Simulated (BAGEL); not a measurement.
**B3LYP/cc-pVDZ (density fitting with qzvpp-jkfit) run of C2H7B (SMILES BCC)**

Aim: the energy change on altering one bond length of C2H7B at B3LYP/cc-pVDZ (density fitting with qzvpp-jkfit), from 2 runs. 

Program for the calculation: BAGEL 1.2.2.

1 further run of the same task is left out (set aside as unsound or not needed).

## 1. Starting point

C2H7B: 10 atoms, total charge 0, spin state singlet. SMILES: `BCC`. Geometry: relaxed at PBE0-D4/def2-TZVP.

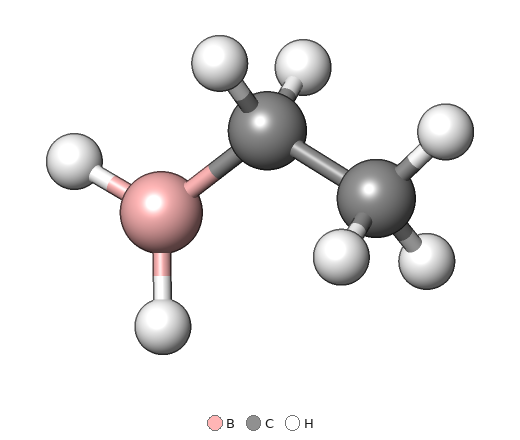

Viewed from a chosen angle; boron pink, carbon grey, hydrogen white.

## 2. The energy at B3LYP/cc-pVDZ (density fitting with qzvpp-jkfit)

The input, dft.json:

```json
{ "bagel": [

{
  "title": "molecule",
  "basis": "cc-pvdz.json",
  "df_basis": "qzvpp-jkfit",
  "angstrom": "true",
  "geometry": [
    { "atom": "B", "xyz": [   -0.923200,    0.854800,   -0.729500 ] },
    { "atom": "C", "xyz": [    0.421700,    0.293700,   -0.199000 ] },
    { "atom": "C", "xyz": [    0.384700,   -0.913600,    0.727600 ] },
    { "atom": "H", "xyz": [   -1.979600,    0.366600,   -0.436300 ] },
    { "atom": "H", "xyz": [   -0.919600,    1.807100,   -1.458300 ] },
    { "atom": "H", "xyz": [    0.950700,    1.138100,    0.271400 ] },
    { "atom": "H", "xyz": [    1.046800,    0.094100,   -1.084500 ] },
    { "atom": "H", "xyz": [    1.384300,   -1.226700,    1.039300 ] },
    { "atom": "H", "xyz": [   -0.190300,   -0.697600,    1.631400 ] },
    { "atom": "H", "xyz": [   -0.092300,   -1.767800,    0.240900 ] }
  ]
},
{
  "title": "ks",
  "xc_func": "b3lyp",
  "charge": 0
},
{
  "title": "print",
  "file": "orbitals.molden",
  "orbitals": "true"
}

]}
```

The basis set cc-pVDZ is read from a file made from the Basis Set Exchange's data (not shown).

Launch:

```bash
$ BAGEL_NUM_THREADS=1 BAGEL dft.json > dft.out
```

Output:

```text
* using 1 threads per process

  ===============================================================
  ===============================================================

  *** Geometry ***

  { "atom" : "B", "xyz" : [     -1.744595,      1.615338,     -1.378555 ] },
  { "atom" : "C", "xyz" : [      0.796898,      0.555013,     -0.376055 ] },
  { "atom" : "C", "xyz" : [      0.726978,     -1.726454,      1.374965 ] },
  { "atom" : "H", "xyz" : [     -3.740902,      0.692774,     -0.824488 ] },
  { "atom" : "H", "xyz" : [     -1.737792,      3.414924,     -2.755788 ] },
  { "atom" : "H", "xyz" : [      1.796563,      2.150697,      0.512872 ] },
  { "atom" : "H", "xyz" : [      1.978165,      0.177823,     -2.049408 ] },
  { "atom" : "H", "xyz" : [      2.615948,     -2.318127,      1.963992 ] },
  { "atom" : "H", "xyz" : [     -0.359615,     -1.318273,      3.082899 ] },
  { "atom" : "H", "xyz" : [     -0.174422,     -3.340658,      0.455235 ] },

  Number of auxiliary basis functions:      351

  Since a DF basis is specified, we compute 2- and 3-index integrals:
    o Being stored without compression. Storage requirement is 0.017 GB

  Number of basis functions:       77
  Number of electrons      :       24

    * METHOD: MOLECULE                             0.12

  *** Kohn-Sham DFT ***

    * Removing 18302 points whose weight is below 1.00e-10
    * Grid points: 130758

  === Nuclear Repulsion ===
    68.8192872393

       - DIIS with orbital gradients will be used.

  === KS iteration (b3lyp / cc-pvdz.json) ===
      0        -81.77294187          0.09590409           0.29
      1        -71.07769656          0.16109313           0.28
      2        -84.18497738          0.12940684           0.28
      3       -102.63198561          0.08188848           0.28
      4       -105.08954681          0.02174371           0.28
      5       -105.10433470          0.02104061           0.28
      6       -105.17401117          0.01560173           0.28
      7       -105.22983623          0.00882112           0.28
      8       -105.25674757          0.00087917           0.28
      9       -105.25703458          0.00018482           0.28
     10       -105.25704663          0.00005803           0.28
     11       -105.25704775          0.00000837           0.28
     12       -105.25704777          0.00000158           0.28
     13       -105.25704778          0.00000071           0.28
     14       -105.25704778          0.00000030           0.28
     15       -105.25704778          0.00000006           0.28
     16       -105.25704778          0.00000002           0.28
     17       -105.25704778          0.00000000           0.28
    * SCF iteration converged.

    * Permanent dipole moment:
           (   -0.262234,     0.068691,    -0.071661) a.u.

    * METHOD: KS                                   5.86

    * METHOD: PRINT                                0.02

  ===============================================================
```

It took 6.3 s on 1 thread of Arm Neoverse V1, shared host; peak memory 0.44 GiB.

## 3. The distorted shape at the same level

The input, dft.json:

```json
{ "bagel" : [

{
  "title" : "molecule",
  "basis" : "cc-pvdz.json",
  "df_basis" : "qzvpp-jkfit",
  "angstrom" : true,
  "geometry" : [
    { "atom" : "B", "xyz" : [   -1.016991,    0.884748,   -0.596639 ] },
    { "atom" : "C", "xyz" : [    0.327909,    0.323648,   -0.066139 ] },
    { "atom" : "C", "xyz" : [    0.290909,   -0.883652,    0.860461 ] },
    { "atom" : "H", "xyz" : [   -2.073391,    0.396548,   -0.303439 ] },
    { "atom" : "H", "xyz" : [   -1.013391,    1.837048,   -1.325439 ] },
    { "atom" : "H", "xyz" : [    0.856909,    1.168048,    0.404261 ] },
    { "atom" : "H", "xyz" : [    1.046800,    0.094100,   -1.084500 ] },
    { "atom" : "H", "xyz" : [    1.290509,   -1.196752,    1.172161 ] },
    { "atom" : "H", "xyz" : [   -0.284091,   -0.667652,    1.764261 ] },
    { "atom" : "H", "xyz" : [   -0.186091,   -1.737852,    0.373761 ] }
  ]
},
{
  "title" : "ks",
  "xc_func" : "b3lyp"
},
{
  "title" : "print",
  "file" : "orbitals.molden",
  "orbitals" : true
}

]}
```

The basis set cc-pVDZ is read from a file made from the Basis Set Exchange's data (not shown).

Launch:

```bash
$ BAGEL_NUM_THREADS=1 BAGEL dft.json > dft.out
```

Output:

```text
* using 1 threads per process

  ===============================================================
  ===============================================================

  *** Geometry ***

  { "atom" : "B", "xyz" : [     -1.921834,      1.671931,     -1.127484 ] },
  { "atom" : "C", "xyz" : [      0.619658,      0.611606,     -0.124985 ] },
  { "atom" : "C", "xyz" : [      0.549738,     -1.669860,      1.626036 ] },
  { "atom" : "H", "xyz" : [     -3.918141,      0.749367,     -0.573417 ] },
  { "atom" : "H", "xyz" : [     -1.915031,      3.471518,     -2.504717 ] },
  { "atom" : "H", "xyz" : [      1.619323,      2.207291,      0.763943 ] },
  { "atom" : "H", "xyz" : [      1.978165,      0.177823,     -2.049408 ] },
  { "atom" : "H", "xyz" : [      2.438709,     -2.261534,      2.215063 ] },
  { "atom" : "H", "xyz" : [     -0.536854,     -1.261679,      3.333970 ] },
  { "atom" : "H", "xyz" : [     -0.351661,     -3.284064,      0.706306 ] },

  Number of auxiliary basis functions:      351

  Since a DF basis is specified, we compute 2- and 3-index integrals:
    o Being stored without compression. Storage requirement is 0.017 GB

  Number of basis functions:       77
  Number of electrons      :       24

    * METHOD: MOLECULE                             0.12

  *** Kohn-Sham DFT ***

    * Removing 18070 points whose weight is below 1.00e-10
    * Grid points: 130990

  === Nuclear Repulsion ===
    68.2398336879

       - DIIS with orbital gradients will be used.

  === KS iteration (b3lyp / cc-pvdz.json) ===
      0        -81.80712597          0.09471111           0.29
      1        -72.38500472          0.14878821           0.28
      2        -83.99508045          0.12834030           0.29
      3       -102.98043715          0.06312863           0.28
      4       -105.02422998          0.02385779           0.28
      5       -105.13896671          0.01740549           0.28
      6       -105.18661601          0.01301815           0.28
      7       -105.22078756          0.00865879           0.28
      8       -105.24481784          0.00242163           0.28
      9       -105.24695219          0.00043264           0.29
     10       -105.24699862          0.00024349           0.28
     11       -105.24701911          0.00002381           0.28
     12       -105.24701929          0.00000628           0.28
     13       -105.24701930          0.00000216           0.28
     14       -105.24701930          0.00000048           0.28
     15       -105.24701930          0.00000018           0.28
     16       -105.24701930          0.00000003           0.28
     17       -105.24701930          0.00000001           0.28
     18       -105.24701930          0.00000001           0.28
    * SCF iteration converged.

    * Permanent dipole moment:
           (   -0.243104,     0.077033,    -0.122080) a.u.

    * METHOD: KS                                   6.19

    * METHOD: PRINT                                0.02

  ===============================================================
```

Wall time 6.6 s (1 thread of Arm Neoverse V1, shared host); peak memory 0.44 GiB.

## 4. Summary of results

At B3LYP/cc-pVDZ (density fitting with qzvpp-jkfit):

| quantity | value |
| --- | --- |
| first shape: total energy | -105.25705 Eh |
| first shape: dipole moment | 0.71 D |
| first shape: HOMO energy | -8.49 eV |
| first shape: LUMO energy | -1.36 eV |
| first shape: HOMO–LUMO gap | 7.14 eV |
| distorted shape: total energy | -105.24702 Eh |
| distorted shape: dipole moment | 0.72 D |
| distorted shape: HOMO energy | -8.46 eV |
| distorted shape: LUMO energy | -1.40 eV |
| distorted shape: HOMO–LUMO gap | 7.06 eV |
| energy change with the C2–H7 bond stretched from 1.102 to 1.267 Å | 0.273 eV |

**Reading.** With the C2–H7 bond stretched from 1.102 to 1.267 Å the energy rises by 0.27 eV (6.3 kcal/mol). The first shape isn't relaxed at this level, so the change isn't measured from a minimum.
